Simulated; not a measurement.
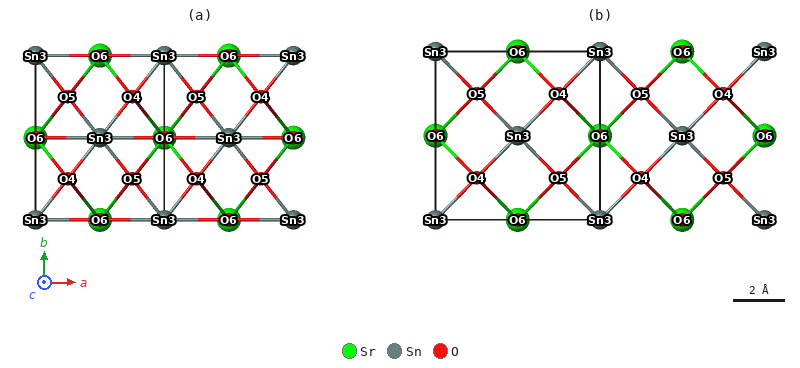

The structure of a crystal of Sr2SnO3 (a generated structure, set up in Cmmm) (coarse preliminary run) before (left) and after (right) a relaxation, at one scale.

A ball-and-stick model of the conventional cell (2 times the calculation's cell), repeated 2 × 1 × 1 with one cell outlined, seen along the c axis. Lengths and directions refer to the drawn axes.

All numbers below come from DFT PBE, scalar-relativistic, plane waves, PAW. Settings: plane-wave cutoff 420 eV; k-point mesh 4 × 4 × 2; occupations gaussian; smearing width 0.1 eV; no spin polarisation; cell and atoms relaxed; force threshold 0.04 eV/Å; at most 70 steps.

What changed between the two?

The largest moves relative to the cell, 0.77 Å, are those of Sr atoms. O and Sn stay in place. The drawn cell changes as follows: a 5.068 → 6.466 Å (+27.6 %), b 6.457 → 6.617 Å (+2.5 %), c 8.317 → 8.322 Å (+0.1 %); the volume changes by +30.8 %. Near-neighbour distances that change, for instance: Sr–Sr 2.649 → 4.190 Å, O–Sr 2.834 → 2.066 Å, O–Sn 2.534 → 3.233 Å, O–Sr 3.499 → 3.101 Å. Bond angles that change, for instance: O–Sn–O 76.3° → 88.7°, O–Sn–O 103.7° → 91.3°. The space group stays Cmmm (No. 65). The energy falls by 824 meV per atom in 10 accepted moves (13 points after the start). The largest force component goes from 4.9 to 0.012 eV/Å. Pressure: 7.61 GPa at the start and −0.01 GPa at the end. At 3 points the geometry stayed and the basis and grid were re-selected for the new cell (energy shift of 38.6 meV per atom at most each time). The run took 33 s on 1 thread of Intel(R) Xeon(R) 6975P-C (Granite Rapids), on a shared host, peak memory 0.46 GiB.

Limits of the set-up: the k-point mesh may be coarse for a cell with partly filled bands.
